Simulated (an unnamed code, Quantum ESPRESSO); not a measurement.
# 1T-HfSSe, 2 layers, AA stacking: the gap along the path at a withheld member of a series

Method. Quantum ESPRESSO 7.5, PBE, GBRV ultrasoft. Cell and atoms are relaxed without a field with a D3(BJ) correction and then held. Sawtooth field with dipole correction, 17 Å of vacuum in the starting cell, Fermi-Dirac smearing of 0.002 Ry; bands along a path at each field. The series steps the field along the normal.

```
field along the normal  gap along the path (eV)
                 0 V/Å                    0.693
              0.05 V/Å                    0.685
               0.2 V/Å                    0.579
               0.3 V/Å                    0.492
               0.4 V/Å                    0.404
```

One more run was made and is withheld. What is the gap along the path at 0.1 V/Å?

By hand: The rows at 0.05 V/Å and 0.2 V/Å give a slope of (0.579 − (0.685))/(0.2 − (0.05)) = −0.7067, so a straight line gives 0.650 eV. A parabola through these and the row at 0 V/Å gives 0.663 eV.

What the calculation gave: 0.656 eV. The line misses by −0.006 and the parabola by +0.007 eV.

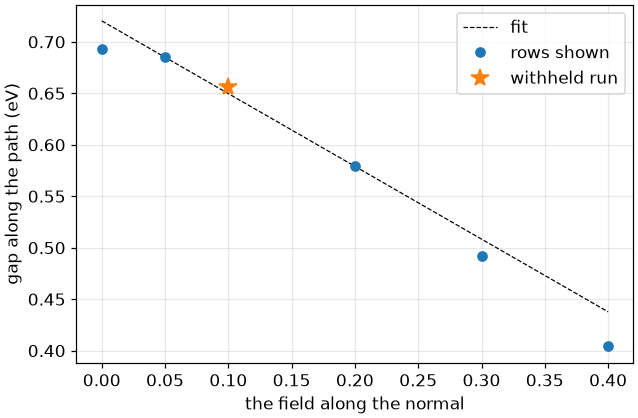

The rows shown, the fit and the withheld run.

Caveats: Ions are held; semilocal gaps are too small; in strong fields empty levels can belong to the vacuum; one stacking. Members without a usable value, or on the other side of zero field or charge, are not listed.

Measured cost of this study's runs, whether or not they are used above (PBE, HfSeS, 6 atoms), all on 4 MPI ranks of Arm Neoverse V1, shared host:

| program | run | k-mesh | cutoff | runs | wall time |
| --- | --- | --- | --- | --- | --- |
| Quantum ESPRESSO's pw.x | SCF | 12×12×1 | 40 Ry | 11 | 3 to 6.1 min each |
| Quantum ESPRESSO's pp.x | post-processing | – | – | 11 | 1.4 to 1.5 s each |
| Quantum ESPRESSO's pw.x | bands at fixed density | – | 40 Ry | 11 | 67 to 72 s each |

Each time is that of one step. Some steps read the files of earlier runs, which need not all be listed here.

[Logs are printed without paths, hosts, clocks, repeated set-up lines and the standing remarks that a program may print on its own settings, such as how far it seeks lower states.]
